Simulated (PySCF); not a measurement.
# NMR shielding calculation of C3H11ClGeOS4Si3

C3H11ClGeOS4Si3, SMILES C=C[Si@@H]1[S][GeH2][S][Si@H](Cl)S[Si@H](OC)S1, computed with GIAO PBE0/6-31G* NMR shielding, non-relativistic, gas phase (PySCF 2.14.0).

The geometry comes from this level: GFN2-xTB. Figures and captions count atoms from 1; the log counts them from 0 in places.

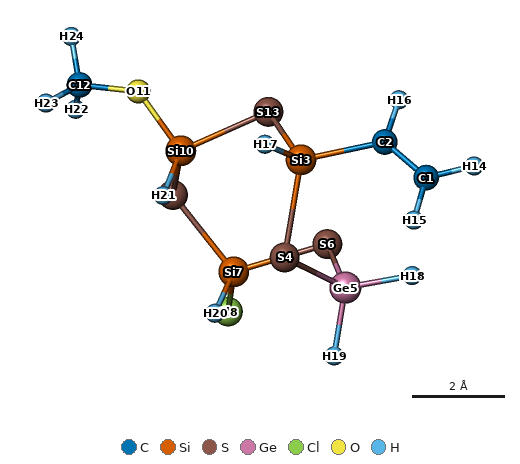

Fig. 1: The structure as given in the input (ball-and-stick view, seen at a tilt; atoms are numbered from 1 in the order of the input). Sticks mark near contacts.

### Key numbers

| quantity | value |
| --- | --- |
| outcome | converged |
| total energy | −5192.903341 hartree |
| HOMO | −7.19 eV |
| LUMO | −1.13 eV |
| dipole moment | 2.70 D |
| isotropic shielding, C | 61.2 to 146.0 ppm |
| isotropic shielding, Si | 369.9 to 396.6 ppm |
| isotropic shielding, S | 669.0 to 708.2 ppm |
| isotropic shielding, Ge | 1545.1 ppm |
| isotropic shielding, Cl | 904.6 ppm |
| hardware | 1 CPU thread, shared host |
| wall time | 1.7 min |
| peak memory | 1.6 GiB |

### Notes

Spin–orbit coupling is left out, which matters for the heavy atoms.

### Input file
```
{"job": {"xc": "PBE0", "basis": "6-31G*", "kind": "nmr", "pop": false}, "charge": 0, "multiplicity": 1}
C      4.209462    -0.992988    -0.089048
C      3.374600    -0.016021    -0.411113
Si     1.864657     0.460070     0.596647
S      1.006140    -1.257574     1.611271
Ge     0.827321    -2.756056    -0.006904
S     -0.437805    -2.135599    -1.713917
Si    -2.318648    -1.800385    -0.701192
Cl    -3.729748    -2.855952    -1.629905
S     -2.912944     0.260045    -0.787768
Si    -1.356565     1.405489     0.183329
O     -1.752780     2.950426     0.055056
C     -3.007780     3.551608     0.219613
S      0.524248     1.356000    -0.823345
H      5.068235    -1.240524    -0.693087
H      4.069824    -1.588205     0.801603
H      3.548971     0.558148    -1.312012
H      2.080225     1.345118     1.732216
H      2.163785    -3.130692    -0.611034
H      0.224186    -3.963477     0.691588
H     -2.202373    -2.194629     0.693614
H     -1.271808     0.923461     1.551639
H     -3.786762     2.938902    -0.235054
H     -3.222915     3.676378     1.281889
H     -2.973262     4.526220    -0.265137
```

The first line tells a small driver script what to run in PySCF; the rest is the geometry in Å.

Launch command:
```bash
OMP_NUM_THREADS=1 python <driver script> task.json out
```

### The program's output
```
coarse grid: 106144 points
cycle   1  E = -5192.7258860949  dE =  1.172e+00  |g| = 8.849e-01  |ddm| = 5.026e+00
cycle   2  E = -5192.5410258029  dE =  1.849e-01  |g| = 1.298e+00  |ddm| = 2.447e+00
cycle   3  E = -5192.8972577633  dE = -3.562e-01  |g| = 1.641e-01  |ddm| = 1.593e+00
cycle   4  E = -5192.9028241149  dE = -5.566e-03  |g| = 4.656e-02  |ddm| = 2.204e-01
cycle   5  E = -5192.9032559292  dE = -4.318e-04  |g| = 1.171e-02  |ddm| = 6.275e-02
cycle   6  E = -5192.9032890956  dE = -3.317e-05  |g| = 2.705e-03  |ddm| = 1.974e-02
cycle   7  E = -5192.9032910675  dE = -1.972e-06  |g| = 7.342e-04  |ddm| = 4.413e-03
final grid: 211472 points
cycle   8  E = -5192.9033404029  dE =  6.852e-08  |g| = 1.057e-03  |ddm| = 3.664e-03
cycle   9  E = -5192.9033398379  dE =  5.649e-07  |g| = 1.746e-03  |ddm| = 3.382e-03
cycle  10  E = -5192.9033407415  dE = -9.035e-07  |g| = 1.726e-04  |ddm| = 2.024e-03
cycle  11  E = -5192.9033407502  dE = -8.768e-09  |g| = 1.544e-05  |ddm| = 2.250e-04
cycle  12  E = -5192.9033407503  dE = -6.548e-11  |g| = 5.131e-06  |ddm| = 3.202e-05
```

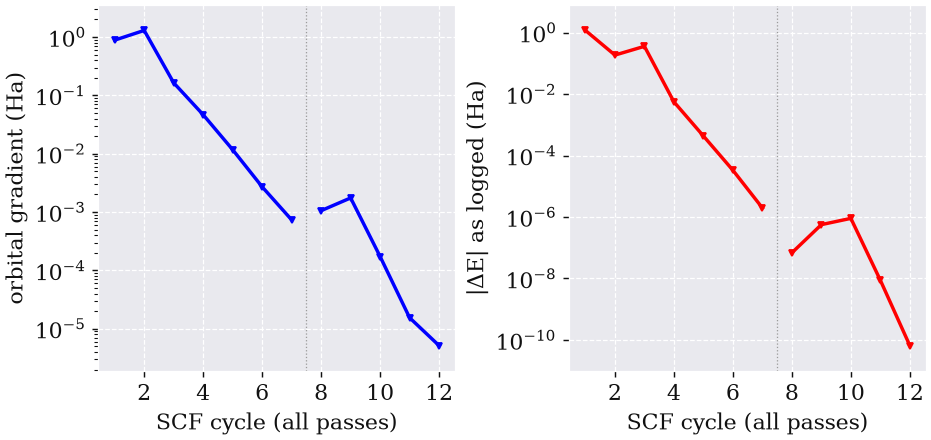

Fig. 2: Convergence of the self-consistent field: orbital gradient and size of the energy change against the SCF cycle. The dotted line marks the change from a coarse to the final integration grid. The first 7 cycles use a coarse grid, the final grid takes over at cycle 8, and the field converges after 12 cycles in all.

```
converged SCF energy = -5192.9033407503

GIAO shielding tensors (ppm)
atom      isotropic    diamagn.    paramagn.     s11        s22        s33       span
  0 C       61.159     257.391    -196.232    -52.929     54.194    182.210    235.139
  1 C       73.277     260.128    -186.851    -24.964     70.879    173.916    198.880
  2 Si     396.436     884.900    -488.464    332.309    414.167    442.832    110.523
  3 S      708.194    1063.031    -354.838    629.698    714.201    780.682    150.985
  4 Ge    1545.070    2762.734   -1217.664   1390.462   1590.944   1653.802    263.340
  5 S      669.015    1060.624    -391.608    557.397    707.899    741.751    184.355
  6 Si     369.874     879.646    -509.772    318.752    389.754    401.116     82.364
  7 Cl     904.607    1146.215    -241.608    802.100    934.768    976.952    174.852
  8 S      671.985    1060.809    -388.823    610.131    677.761    728.063    117.932
  9 Si     396.590     882.829    -486.239    339.996    400.209    449.565    109.570
 10 O      305.769     394.714     -88.945    270.249    304.812    342.245     71.996
 11 C      146.043     240.739     -94.696    120.402    124.446    193.282     72.880
 12 S      688.092    1063.973    -375.880    589.046    696.357    778.874    189.828
 13 H       25.750      27.773      -2.023     22.187     25.632     29.431      7.243
 14 H       26.259      32.533      -6.274     21.119     25.640     32.018     10.899
 15 H       26.246      30.739      -4.493     23.094     25.865     29.780      6.686
 16 H       26.342      32.225      -5.883     21.757     24.528     32.741     10.984
 17 H       26.576      30.701      -4.125     18.791     22.538     38.398     19.607
 18 H       26.658      29.276      -2.618     19.013     22.002     38.959     19.946
 19 H       25.984      32.706      -6.722     22.667     26.499     28.786      6.119
 20 H       25.965      34.954      -8.989     22.777     26.085     29.034      6.257
 21 H       28.464      27.161       1.303     22.241     28.391     34.760     12.519
 22 H       28.671      27.212       1.460     24.225     25.935     35.854     11.630
 23 H       28.459      27.302       1.157     23.650     25.959     35.768     12.118
```

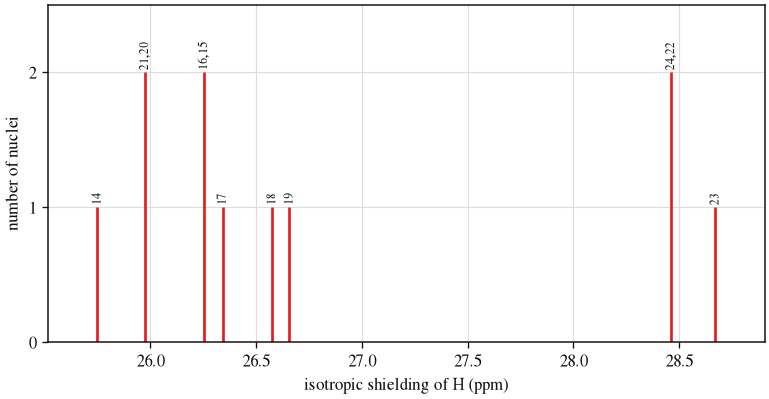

Fig. 3: Isotropic shieldings of the hydrogen nuclei in this fixed geometry, labelled by atom number; shielding grows to the right, so chemical shift grows to the left. The least shielded is H14 (25.8 ppm), the most shielded H23 (28.7 ppm).

Hardware used: one thread of Intel Xeon Platinum 8488C. The machine was shared with other jobs.
